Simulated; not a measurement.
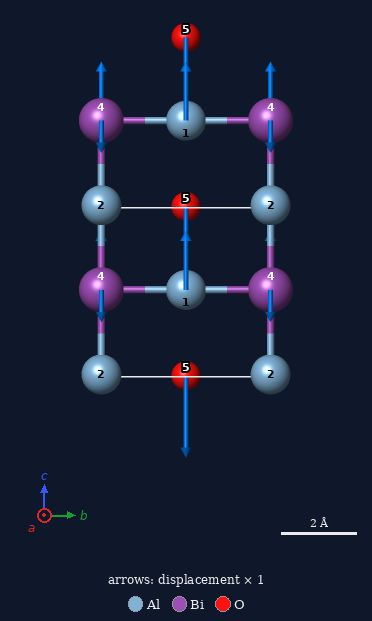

This is a relaxation of solid Al₃BiO (a generated structure, set up in P4mm) (coarse preliminary run). The starting structure is drawn; blue arrows show the displacements (the part carried along by the change of the cell is left out), at their true length.

Style: ball-and-stick. Shown: the cell of the calculation, repeated 1 × 1 × 2 with one cell outlined, along the a axis.

Computed with an electronic-structure code, DFT PBE, scalar-relativistic, plane waves, PAW. (plane-wave cutoff 420 eV; k-point mesh 4 × 4 × 4; occupations gaussian; smearing width 0.1 eV; no spin polarisation; cell and atoms relaxed; force threshold 0.04 eV/Å; at most 70 steps)

Which element moves most?

Oxygen: up to 2.19 Å, against 1.59 Å for aluminium.

What happened in the run?

The atom that moves furthest relative to the cell is the O atom (2.19 Å along −c). By element the largest moves are O 2.19 Å, Al 1.59 Å, Bi 0.87 Å. The drawn cell changes as follows: a = b 4.525 → 3.903 Å (−13.8 %), c 4.525 → 7.106 Å (+57.0 %); the volume changes by +16.8 %. Among the contacts that change: Al–Bi 2.260 → 4.301 Å, Al–O 3.175 → 1.972 Å, Al–Bi 2.263 → 3.131 Å, Al–Bi 2.265 → 2.805 Å. New near contacts form: Al–O (3.17 → 1.97 Å). Near contacts open: Al–Bi (2.26 → 4.30 Å). Bond angles that change, for instance: Bi–Al–Bi 179.8° → 77.1°, Al–Bi–Al 179.8° → 77.1°, Al–Bi–Al 89.9° → 141.4°. The space group stays P4mm (No. 99). Over 24 accepted moves (27 points after the start) the energy falls by 3097 meV per atom. The largest force component goes from 0.099 to 0.0022 eV/Å. The pressure goes from 45.82 to 0.02 GPa. The SCF was repeated 3 times at an unchanged geometry on a basis and grid sized afresh for the cell, which shifted the energy by 86.8 meV per atom at most.

The PBE cell relaxation behind this (5 atoms in its input) took 2.9 min on one thread of Intel Xeon at 2.7 GHz, with a peak memory of 0.37 GiB. Command: `dft run input.yaml --threads 1 --pin off --max-ram 2560MiB --backend cpu --events-out ev --progress --plain --runs-dir out`. The host was shared with other jobs. The program was a development build.
